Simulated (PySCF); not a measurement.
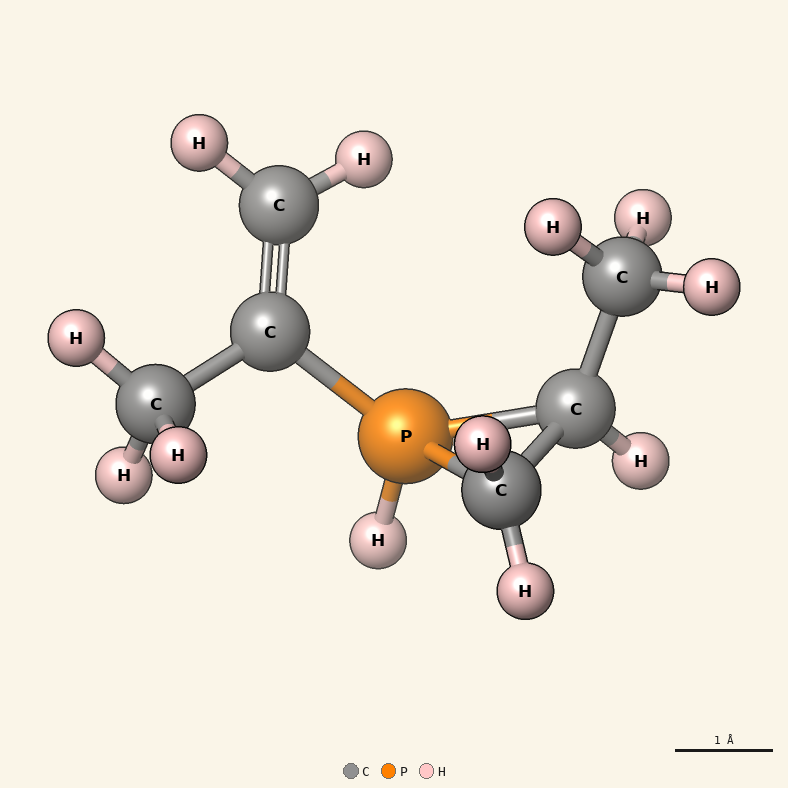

Depth is shown by fading: the farther an atom, the more it takes the colour of the background. The species has charge +1 and is a spin singlet. Computed geometry: GFN2-xTB optimisation. No frequency run is at hand to confirm it as a minimum. Masses are those of the most abundant isotopes; constants are for the rigid equilibrium geometry.

**What kind of rotor is it, and what are its rotational constants in GHz?**

An asymmetric top (C1): A = 3.54, B = 1.55, C = 1.24 GHz. Ray's parameter κ is −0.73, nearer the prolate limit.

The TDDFT PBE0/def2-SVPD run behind this (19 atoms in its input) took 52 s of wall time on one thread (processor not recorded).
